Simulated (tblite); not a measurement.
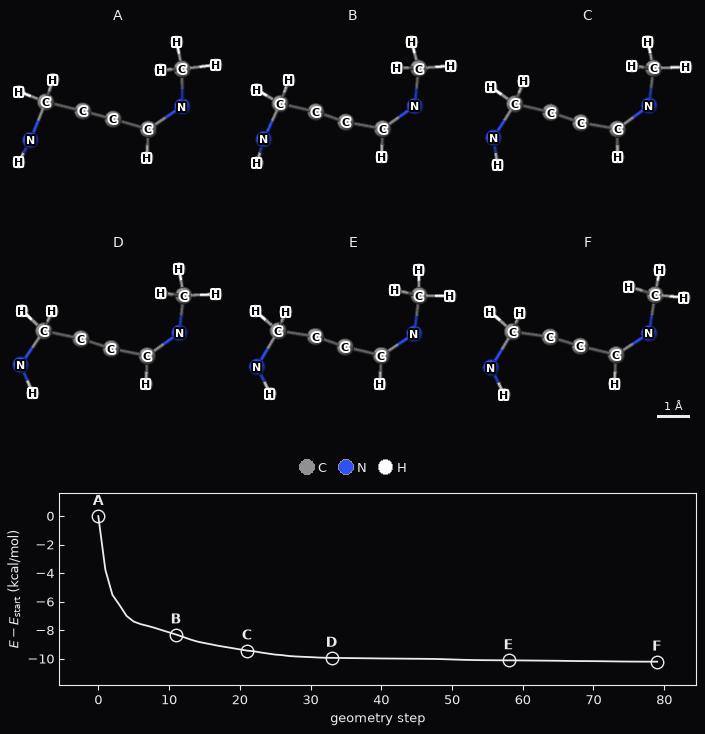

Frames of a relaxation of C₅H₇N₂ (multiplicity 2), marked on the history of the run. The picture is a ball-and-stick view, seen from a free direction.

Theory: GFN2-xTB geometry optimisation, gas phase in tblite. 

Describe the path.

Answer. After 79 geometry steps the energy has fallen by 10.2 kcal/mol. The atom that moves furthest after the best rigid fit is an H atom (0.53 Å). Largest moves by element: H 0.53 Å, N 0.39 Å, C 0.14 Å. Some distances before and after: C–N 1.472 → 1.396 Å, C–N 1.305 → 1.262 Å, H–N 1.059 → 1.017 Å, C–H 1.126 → 1.091 Å. Among the angles between lasting bonds that change: H–C–H 113.3° → 103.2°, C–C–N 110.9° → 118.2°, C–C–C 178.9° → 172.6°. Among other motions, groups turn about C–N by about 65°, C–N by about 20°. Cost: 0.41 s on 1 thread of Arm Neoverse V1, on a shared host. From step 0 to 11: a C atom moves most (0.12 Å), energy −8.30 kcal/mol. From step 11 to 21: N and H atoms move most (0.19 Å), energy −1.12 kcal/mol. From step 21 to 33: an H atom moves most (0.21 Å), energy −0.51 kcal/mol. From step 33 to 58: an H atom moves most (0.18 Å), energy −0.17 kcal/mol. From step 58 to 79: an H atom moves most (0.19 Å), energy −0.09 kcal/mol.
